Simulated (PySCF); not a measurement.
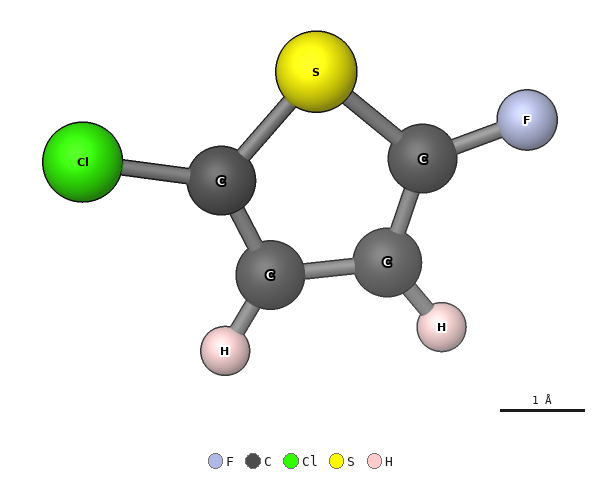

The structure as given in the input (ball-and-stick view, seen at a tilt). Bond lengths as drawn: C–C 1.35 to 1.42 Å, C–Cl 1.71 Å, C–F 1.33 Å, C–H 1.07 Å and C–S 1.73 to 1.74 Å.

## Spin–spin coupling calculation of C4H2ClFS

C4H2ClFS, SMILES Fc1ccc(Cl)s1, computed with B3LYP/ANO-RCC-VDZP indirect spin-spin coupling, non-relativistic, gas phase (PySCF 2.14.0).

Some settings of this run were made unusual or wrong on purpose. The geometry comes from this level: GFN2-xTB.

## What the program printed
```
final grid: 90672 points
cycle   1  E = -1030.0097752906  dE =  3.489e+01  |g| = 1.116e+01  |ddm| = 7.074e+01
cycle   2  E = -995.7781007352  dE =  3.423e+01  |g| = 9.869e+00  |ddm| = 4.610e+01
cycle   3  E = -1015.4084625963  dE = -1.963e+01  |g| = 1.533e+01  |ddm| = 2.412e+01
cycle   4  E = -1092.1688620385  dE = -7.676e+01  |g| = 6.540e+00  |ddm| = 1.484e+01
cycle   5  E = -1105.4291633302  dE = -1.326e+01  |g| = 4.197e+00  |ddm| = 1.139e+01
cycle   6  E = -1109.3529884367  dE = -3.924e+00  |g| = 2.740e+00  |ddm| = 9.138e+00
cycle   7  E = -1111.0280209874  dE = -1.675e+00  |g| = 1.109e+00  |ddm| = 3.657e+00
cycle   8  E = -1111.2545028277  dE = -2.265e-01  |g| = 4.374e-01  |ddm| = 1.484e+00
cycle   9  E = -1111.2885871712  dE = -3.408e-02  |g| = 2.593e-01  |ddm| = 7.263e-01
cycle  10  E = -1111.3058680053  dE = -1.728e-02  |g| = 9.399e-02  |ddm| = 3.233e-01
cycle  11  E = -1111.3081688698  dE = -2.301e-03  |g| = 2.713e-02  |ddm| = 1.189e-01
cycle  12  E = -1111.3083220627  dE = -1.532e-04  |g| = 1.167e-02  |ddm| = 3.639e-02
cycle  13  E = -1111.3083549936  dE = -3.293e-05  |g| = 2.808e-03  |ddm| = 1.399e-02
cycle  14  E = -1111.3083569742  dE = -1.981e-06  |g| = 7.867e-04  |ddm| = 3.870e-03
cycle  15  E = -1111.3083571585  dE = -1.843e-07  |g| = 2.732e-04  |ddm| = 1.148e-03
cycle  16  E = -1111.3083571749  dE = -1.640e-08  |g| = 7.080e-05  |ddm| = 2.865e-04
cycle  17  E = -1111.3083571762  dE = -1.305e-09  |g| = 1.995e-05  |ddm| = 9.580e-05
cycle  18  E = -1111.3083571763  dE = -7.708e-11  |g| = 7.154e-06  |ddm| = 2.525e-05
converged SCF energy = -1111.3083571763

Indirect spin-spin couplings (Hz)
  i      j    bonds     total        FC       PSO       DSO        SD
  0 F    1 C    1   -213.083  -195.613   -16.664     1.062    -1.869
  0 F    2 C    2      9.437    21.473   -18.575    -0.171     6.711
  0 F    3 C    3     -4.710     0.466    -1.994    -0.345    -2.836
  0 F    4 C    3     17.780    13.314    -2.038    -0.310     6.814
  0 F    6 S    2     10.137    26.418   -17.208    -0.030     0.957
  0 F    7 H    3      5.928     9.048    -2.194    -0.385    -0.542
  0 F    8 H    4      5.126     6.107     0.574    -1.507    -0.047
  1 C    2 C    1    256.558   260.580    -7.086     0.345     2.719
  1 C    3 C    2      9.648    10.196     0.372     0.069    -0.989
  1 C    4 C    2     10.775     7.148     0.584     0.107     2.936
  1 C    6 S    1     -9.960    -4.780    -5.604     0.068     0.357
  1 C    7 H    2      1.688     2.901    -0.997    -0.197    -0.018
  1 C    8 H    3     18.275    18.336     0.433    -0.405    -0.089
  2 C    3 C    1    173.351   176.774    -4.430     0.278     0.729
  2 C    4 C    2      5.101     5.404     0.431     0.059    -0.792
  2 C    6 S    2      0.461     0.529    -0.444    -0.003     0.379
  2 C    7 H    1    162.348   160.667     0.488     1.016     0.176
  2 C    8 H    2      9.637    10.307    -0.447    -0.272     0.050
  3 C    4 C    1    231.036   235.155    -7.232     0.336     2.777
  3 C    6 S    2     -0.036    -0.039    -0.511    -0.001     0.514
  3 C    7 H    2      8.619     9.304    -0.451    -0.288     0.053
  3 C    8 H    1    165.799   164.232     0.354     1.025     0.187
  4 C    6 S    1    -12.527    -7.745    -5.117     0.066     0.269
  4 C    7 H    3     18.449    18.472     0.483    -0.417    -0.090
  4 C    8 H    2      2.740     3.827    -0.929    -0.169     0.012
  6 S    7 H    3      0.545     0.786    -0.142    -0.145     0.046
  6 S    8 H    3      0.565     0.828    -0.176    -0.141     0.054
  7 H    8 H    3      4.724     4.697     0.579    -0.585     0.033
```

This output came from the following input.

## Input
```
{"job": {"kind": "j", "xc": "B3LYP", "basis": "ANO-RCC-VDZP", "scf": {"guess": "1e", "max_cycle": 78}}, "charge": 0, "multiplicity": 1}
F     -2.504423     0.948543    -0.176592
C     -1.231743     0.569511    -0.266634
C     -0.776105    -0.694665    -0.430337
C      0.637439    -0.735987    -0.485842
C      1.202541     0.492920    -0.362889
Cl     2.869624     0.861043    -0.379592
S      0.024862     1.759693    -0.173152
H     -1.412929    -1.555836    -0.507293
H      1.204294    -1.639228    -0.611719
```

The first line tells a small driver script what to run in PySCF; the rest is the geometry in Å.

Launched with:
```bash
OMP_NUM_THREADS=1 python <driver script> task.json out
```

## What the run reported

| quantity | value |
| --- | --- |
| outcome | converged |
| total energy | −1111.308357 hartree |
| HOMO | −6.43 eV |
| LUMO | −0.88 eV |
| dipole moment | 1.15 D |
| hardware | 1 CPU thread, shared host |
| wall time | 32 s |
| peak memory | 0.73 GiB |

Some settings of this run were drawn to be unusual or wrong. It converged; results that depend on the unusual settings are not reference values.

Hardware: one thread of Arm Neoverse V1. The machine was shared with other jobs.
